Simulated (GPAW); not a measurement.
## STM contrast on 1T-SrClBr monolayer

Wanted: filled- and empty-state images of 1T-SrClBr monolayer, with its work function.

Method: GPAW, PAW setups; layer in a repeated cell with vacuum, relaxation of atoms and in-plane cell, in the first sound run; inputs show where later runs differ, in GPAW 26.7.0.

## (1) Starting point

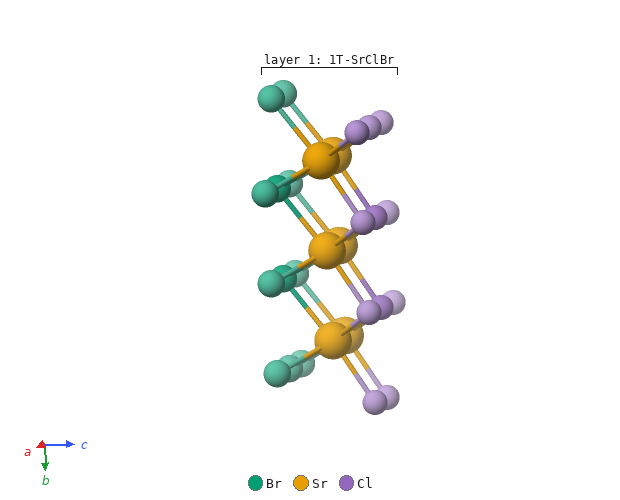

The cell as given, from the side, with the c axis across the page (bromine teal, strontium orange, chlorine purple). 1×2×1 cells are drawn. Some periodic images of atoms are drawn too.

The cell holds 3 atoms: 1 Br, 1 Sr and 1 Cl. Cell: a = 4.133 Å, b = 4.133 Å, c = 17.570 Å, α = 90.0°, β = 90.0°, γ = 120.0°. Vacuum lies along c.

Structure file:

```
Br Sr Cl
1.0
     4.13316    0.00000    0.00000
    -2.06658    3.57943    0.00000
     0.00000    0.00000   17.57010
Br Sr Cl
1 1 1
Direct
  0.66667 0.33333 0.39840
  0.00000 0.00000 0.50856
  0.33333 0.66667 0.60160
```

## (2) Relaxation

The atoms are relaxed first, since the surface dipole, and with it the work function, follows the positions of the outer layers.

The input, run.py:

```python
import json
import numpy as np
from ase import Atoms
from ase.filters import FrechetCellFilter
from ase.optimize import BFGS
from gpaw import GPAW, PW

slab = Atoms(
    ['Br', 'Sr', 'Cl'],
    positions=[
        [2.06658, 1.19314, 7.00000],
        [0.00000, 0.00000, 8.93543],
        [-0.00000, 2.38628, 10.57012]],
    cell=[[4.13316, 0.0, 0.0], [-2.06658, 3.57943, 0.0], [0.0, 0.0, 17.5701]],
    pbc=[True, True, True])

slab.calc = GPAW(mode=PW(600), xc='PBE', kpts={'size': (9, 9, 1), 'gamma': True},
                 occupations={'name': 'fermi-dirac', 'width': 0.05}, nbands='160%',
                 convergence={'density': 1e-05}, maxiter=200,
                 symmetry={'tolerance': 1e-3}, txt='slab.txt')
result = {}
# The in-plane cell is free; stress needs a cell that repeats along all three vectors
path = []
opt = BFGS(FrechetCellFilter(slab, mask=[1, 1, 0, 0, 0, 1]), maxstep=0.2)
opt.attach(lambda: path.append((slab.get_potential_energy(), slab.positions.tolist(), slab.get_forces().tolist())))
result['relaxed'] = bool(opt.run(fmax=0.02, steps=45))
result['path'] = path
result['cell'] = slab.cell.tolist()
print('in-plane lattice', slab.cell.cellpar().round(4)[[0, 1, 5]])
energy = slab.get_potential_energy()
fermi = slab.calc.get_fermi_level()
v = slab.calc.get_electrostatic_potential().mean((0, 1)) - fermi
n = slab.calc.get_pseudo_density().mean((0, 1))
L = slab.cell[2, 2]
z = np.arange(len(v)) * L / len(v)
low, high = slab.positions[:, 2].min(), slab.positions[:, 2].max()
below, above = np.interp([low - 4.8, high + 4.8], z, v)
slopes = [np.interp(x, z, np.gradient(v, z)) for x in (low - 4.8, high + 4.8)]
eps = np.array([[slab.calc.get_eigenvalues(k, s) for k in range(len(slab.calc.get_ibz_k_points()))]
                for s in range(slab.calc.get_number_of_spins())]) - fermi
top, bottom = eps[eps < 0].max(), eps[eps > 0].min()
dipole = slab.get_dipole_moment()[2]
print(f'energy {energy:.4f} eV, Fermi level {fermi:.4f} eV, dipole {dipole:.5f} e A')
print(f'potential 4.8 A off the faces, from the Fermi level: lower {below:.4f} eV, upper {above:.4f} eV')
print(f'slope of the potential there: lower {slopes[0]:.5f}, upper {slopes[1]:.5f} eV/A')
print(f'nearest levels on the mesh: {top:.4f} and {bottom:.4f} eV')
print('magnetic moment', round(slab.get_magnetic_moment(), 3))
result.update(energy=energy, fermi=fermi, dipole=dipole, below=below, above=above, slopes=slopes, edges=[top, bottom],
              z=z.tolist(), v=v.tolist(), n=n.tolist(), positions=slab.positions.tolist(),
              forces=slab.get_forces(apply_constraint=False).tolist(), moments=slab.get_magnetic_moments().tolist())
json.dump(result, open('result.json', 'w'))
```

On the command line:

```
$ OMP_NUM_THREADS=1 OPENBLAS_NUM_THREADS=1 python run.py
```

The program printed:

```text
Step          Energy          fmax
BFGS:    0      -11.707989        0.594323
BFGS:    1      -11.723055        0.563430
BFGS:    2      -11.893993        0.565772
BFGS:    3      -11.909383        0.563996
BFGS:    4      -11.927449        0.499828
BFGS:    5      -11.948152        0.353922
BFGS:    6      -11.965848        0.183938
BFGS:    7      -11.970512        0.105863
BFGS:    8      -11.971120        0.098335
BFGS:    9      -11.971619        0.076865
BFGS:   10      -11.972100        0.042554
BFGS:   11      -11.972484        0.009363
in-plane lattice [  4.5169   4.5169 120.    ]
energy -11.9725 eV, Fermi level -2.5126 eV, dipole 0.05355 e A
potential 4.8 A off the faces, from the Fermi level: lower 5.2473 eV, upper 5.0917 eV
slope of the potential there: lower 0.03119, upper 0.03123 eV/A
nearest levels on the mesh: -2.4806 and 2.8323 eV
magnetic moment 0.0
```

Run time: 5 min. Hardware: 1 thread of AMD EPYC 7R13 (Zen 3), shared host; peak memory 0.42 GiB.

Numbers from this step:

- dipole along the normal: 0.05355 e·Å
- levels nearest the Fermi level on the mesh: -2.481, 2.832 eV from the Fermi level

Electrostatic potential energy of an electron (without an applied field's), less the Fermi level, planar mean against z:

```csv
z (Å),"electrostatic potential energy of an electron (without an applied field's), less the Fermi level, planar mean (eV)"
0,5.17
1,5.20
2,5.23
3,5.26
4,5.29
5,5.30
6,4.79
7,-4.33
8,-2.17
9,-9.82
10,-6.19
11,2.37
12,4.89
13,5.02
14,5.06
15,5.09
16,5.12
17,5.15
```

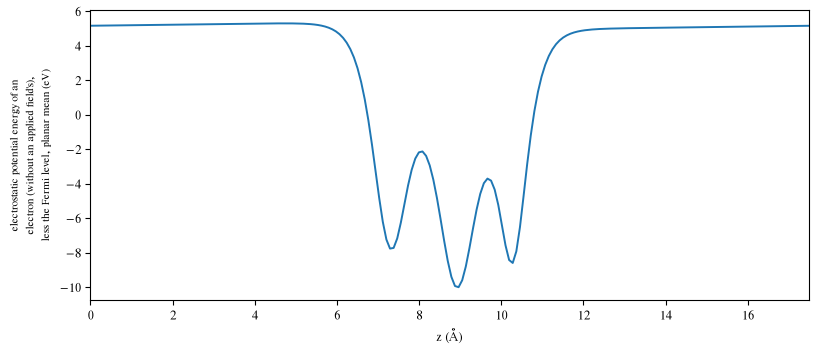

Electrostatic potential energy of an electron (without an applied field's), less the Fermi level, planar mean against z.

The pseudo valence density, planar mean by z:

```csv
z (Å),"pseudo valence density, planar mean (e/Å³)"
3,2.6e-6
4,5.8e-5
5,0.00136
6,0.0313
7,0.234
8,0.239
9,0.448
10,0.312
11,0.141
12,0.00598
13,2.3e-4
14,9.6e-6
```

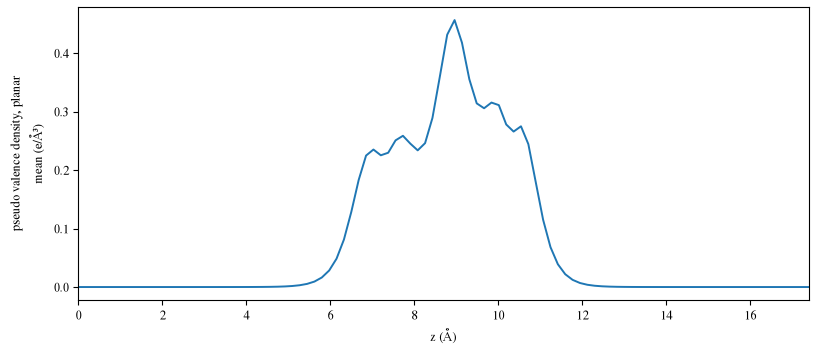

Pseudo valence density, planar mean, plotted against z.

The relaxation lowered the energy of the cell by 0.264 eV (energies extrapolated to zero smearing; the optimiser's log prints free energies). The largest force left on a free atom is 0.0094 eV/Å.

## (3) The slab's potential

With the geometry fixed, the planar mean of the potential gives the vacuum level on each side.

This step: GPAW, PAW setups; slab in vacuum (GPAW 26.7.0).

The cell differs from the one that the last finished run ended in (c 17.570 → 16.985 Å).

The input, run.py:

```python
import json
import numpy as np
from ase import Atoms
from ase.dft.stm import STM
from gpaw import GPAW, PW

slab = Atoms(
    ['Br', 'Sr', 'Cl'],
    positions=[
        [2.25845, 1.30392, 7.00000],
        [0.00000, -0.00000, 8.62728],
        [-0.00000, 2.60783, 9.98532]],
    cell=[[4.51691, -0.0, 0.0], [-2.25845, 3.91176, 0.0], [0.0, 0.0, 16.9853]],
    pbc=[True, True, False])

slab.calc = GPAW(mode=PW(400), xc='PBE', kpts={'size': (9, 9, 1), 'gamma': True},
                 occupations={'name': 'fermi-dirac', 'width': 0.05}, nbands='160%',
                 convergence={'density': 1e-05}, maxiter=200,
                 poissonsolver={'dipolelayer': 'xy'},
                 symmetry={'tolerance': 1e-3}, txt='slab.txt')
result = {}
energy = slab.get_potential_energy()
fermi = slab.calc.get_fermi_level()
v = slab.calc.get_electrostatic_potential().mean((0, 1)) - fermi
n = slab.calc.get_pseudo_density().mean((0, 1))
L = slab.cell[2, 2]
z = np.arange(len(v)) * L / len(v)
low, high = slab.positions[:, 2].min(), slab.positions[:, 2].max()
below, above = np.interp([low - 4.8, high + 4.8], z, v)
slopes = [np.interp(x, z, np.gradient(v, z)) for x in (low - 4.8, high + 4.8)]
eps = np.array([[slab.calc.get_eigenvalues(k, s) for k in range(len(slab.calc.get_ibz_k_points()))]
                for s in range(slab.calc.get_number_of_spins())]) - fermi
top, bottom = eps[eps < 0].max(), eps[eps > 0].min()
dipole = slab.get_dipole_moment()[2]
print(f'energy {energy:.4f} eV, Fermi level {fermi:.4f} eV, dipole {dipole:.5f} e A')
print(f'potential 4.8 A off the faces, from the Fermi level: lower {below:.4f} eV, upper {above:.4f} eV')
print(f'slope of the potential there: lower {slopes[0]:.5f}, upper {slopes[1]:.5f} eV/A')
print(f'nearest levels on the mesh: {top:.4f} and {bottom:.4f} eV')
print('magnetic moment', round(slab.get_magnetic_moment(), 3))
result.update(energy=energy, fermi=fermi, dipole=dipole, below=below, above=above, slopes=slopes, edges=[top, bottom],
              z=z.tolist(), v=v.tolist(), n=n.tolist(), positions=slab.positions.tolist(),
              forces=slab.get_forces(apply_constraint=False).tolist(), moments=slab.get_magnetic_moments().tolist())

# Images need the states of the whole zone, up to time reversal
slab.calc = slab.calc.fixed_density(symmetry={'point_group': False}, txt='states.txt', nbands='250%',
                                    convergence={'bands': 'CBM+1.3'})
stm = STM(slab)
result['stm'] = []
for bias in [-1.0, 1.0]:
    height = high + 4.0
    current = stm.get_averaged_current(bias, height)
    x, y, h = stm.scan(bias, current)
    i, f = divmod(height / L * stm.ldos.shape[2], 1)
    I = abs((1 - f) * stm.ldos[:, :, int(i)] + f * stm.ldos[:, :, int(i) + 1])
    print(f'bias {bias} V: mean current at 4.0 A {current:.4e}, corrugation {np.ptp(h):.4f} A')
    result['stm'].append(dict(bias=bias, current=current, h=(h - high).tolist(), I=I.tolist()))
json.dump(result, open('result.json', 'w'))
```

The program printed:

```text
energy -11.9235 eV, Fermi level -2.3646 eV, dipole 0.04204 e A
potential 4.8 A off the faces, from the Fermi level: lower 5.3275 eV, upper 4.8970 eV
slope of the potential there: lower -0.00003, upper 0.00002 eV/A
nearest levels on the mesh: -2.5260 and 2.7743 eV
magnetic moment 0.0
bias -1.0 V: mean current at 4.0 A 0.0000e+00, corrugation 0.0000 A
bias 1.0 V: mean current at 4.0 A 0.0000e+00, corrugation 0.0000 A
```

The job ended after 65 s (1 thread; peak memory 0.41 GiB).

Numbers from this step:

```
dipole along the normal                    : 0.04204 e·Å
levels nearest the Fermi level on the mesh : -2.526, 2.774 eV from the Fermi level
upper work function                        : 4.897 eV
lower work function                        : 5.328 eV
upper ionisation energy                    : 7.423 eV
```

Electrostatic potential energy of an electron (without an applied field's), less the Fermi level, planar mean against z:

```csv
z (Å),"electrostatic potential energy of an electron (without an applied field's), less the Fermi level, planar mean (eV)"
0,5.11
2,5.33
4,5.32
6,3.89
8,-3.37
10,-8.49
12,4.86
14,4.90
16,4.90
```

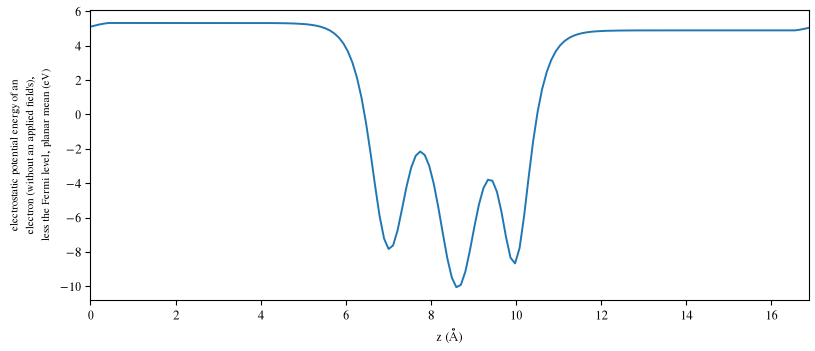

Electrostatic potential energy of an electron (without an applied field's), less the Fermi level, planar mean, plotted against z.

The pseudo valence density, planar mean by z:

```csv
z (Å),"pseudo valence density, planar mean (e/Å³)"
2,0
4,1.4e-4
6,0.0772
8,0.258
10,0.267
12,0.00235
14,4.1e-6
```

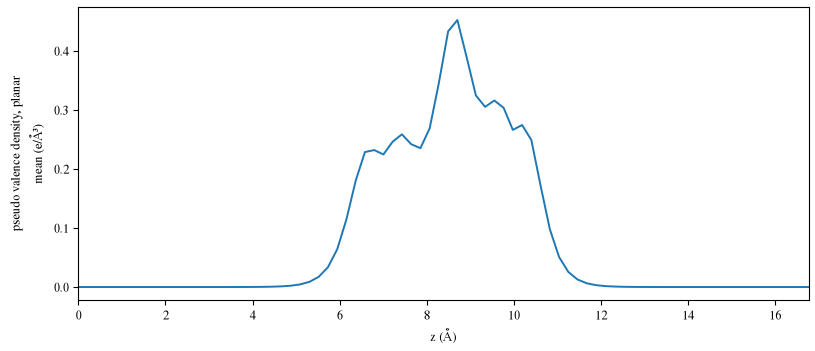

Pseudo valence density, planar mean against z.

The layer is gapped, so the Fermi level lies somewhere inside the gap, set by smearing and numerics, and these work functions are no property of the material; the band edges below the vacuum level are. The potential is flat to 3.4e-5 eV/Å where it is read, so the vacuum is wide enough. At -1 and 1 V the search found no usable constant-current contour near the set height, since the window lies inside the gap and carries no current, so the printed corrugation is no image; it is left out.

## (4) A changed run

One more run, with changed settings.

run.py, as its differences from that of step 3:

```diff
@@ -3,3 +3,2 @@
 from ase import Atoms
-from ase.dft.stm import STM
 from gpaw import GPAW, PW
@@ -15,5 +14,5 @@
 
-slab.calc = GPAW(mode=PW(400), xc='PBE', kpts={'size': (9, 9, 1), 'gamma': True},
+slab.calc = GPAW(mode=PW(400), xc='PBE', kpts={'size': (1, 1, 1), 'gamma': True},
                  occupations={'name': 'fermi-dirac', 'width': 0.05}, nbands='160%',
-                 convergence={'density': 1e-05}, maxiter=200,
+                 convergence={'density': 1e-05}, maxiter=75,
                  poissonsolver={'dipolelayer': 'xy'},
@@ -42,16 +41,2 @@
               forces=slab.get_forces(apply_constraint=False).tolist(), moments=slab.get_magnetic_moments().tolist())
-
-# Images need the states of the whole zone, up to time reversal
-slab.calc = slab.calc.fixed_density(symmetry={'point_group': False}, txt='states.txt', nbands='250%',
-                                    convergence={'bands': 'CBM+1.3'})
-stm = STM(slab)
-result['stm'] = []
-for bias in [-1.0, 1.0]:
-    height = high + 4.0
-    current = stm.get_averaged_current(bias, height)
-    x, y, h = stm.scan(bias, current)
-    i, f = divmod(height / L * stm.ldos.shape[2], 1)
-    I = abs((1 - f) * stm.ldos[:, :, int(i)] + f * stm.ldos[:, :, int(i) + 1])
-    print(f'bias {bias} V: mean current at 4.0 A {current:.4e}, corrugation {np.ptp(h):.4f} A')
-    result['stm'].append(dict(bias=bias, current=current, h=(h - high).tolist(), I=I.tolist()))
 json.dump(result, open('result.json', 'w'))
```

The program printed:

```text
energy -10.5293 eV, Fermi level -2.3646 eV, dipole 0.03817 e A
potential 4.8 A off the faces, from the Fermi level: lower 5.2916 eV, upper 4.9007 eV
slope of the potential there: lower -0.00010, upper 0.00006 eV/A
nearest levels on the mesh: -2.1810 and 2.8798 eV
magnetic moment 0.0
```

Wall time 4.3 s (1 thread); peak memory 0.18 GiB.

The run finished. A setting was moved off its sound value on purpose, so it serves as a test and not as the result.

The fault put into the input: one k-point (kpts = [1, 1]).

Side by side:

```csv
quantity,this run,sound run,difference
dipole along the normal (e·Å),0.038167,0.042038,-0.00387
upper work function (eV),4.9007,4.8970,0.00367
lower work function (eV),5.2916,5.3275,-0.0360
upper ionisation energy (eV),7.0817,7.4230,-0.341
```

The two runs differ clearly in the dipole along the normal: 0.0382 e·Å against 0.0420 e·Å.

## (5) Results

| Quantity | Value |
| --- | --- |
| work function, upper and lower face (Fermi level placed in the gap by the smearing) | 4.897 and 5.328 eV |
| ionisation energy from the upper face (highest filled level on the mesh) | 7.42 eV |
| electron affinity from the upper face (lowest empty Kohn-Sham level on the mesh) | 2.12 eV |
| dipole along the normal | 0.0420 e Å |

**Reading.** With plane waves and PBE the ionisation energy from the upper face is 7.42 eV and the Kohn-Sham electron affinity 2.12 eV. The two faces differ by 0.43 eV, the step that the slab's dipole makes (e p/(ε0 A) gives 0.43 eV), so the dipole layer is needed. The levels nearest the Fermi level on the mesh lie 5.30 eV apart, so the slab is gapped there: the smearing puts the Fermi level inside the gap, and from either face the ionisation energy is the work function plus 2.5 eV. Both are Kohn-Sham levels on the mesh, and semilocal gaps are too small, so the affinity tends to come out too large and the ionisation energy too small. The starting lattice was a guess from atomic radii; the relaxation moved it by 9 %. The relaxation of atoms and cell ran in a fully periodic cell without the dipole layer, so the atoms of this polar layer felt a small spurious field. The layer's cell and atoms come from the relaxation; spin-orbit coupling and temperature are left out.

[Logs are printed without paths, hosts, clocks, repeated set-up lines and the standing remarks that a program may print on its own settings, such as how far it seeks lower states.]

[Hosts, paths, dates, database ids (printed as entryN), source tags and the programs' standing remarks are cut or masked in the printed files.]
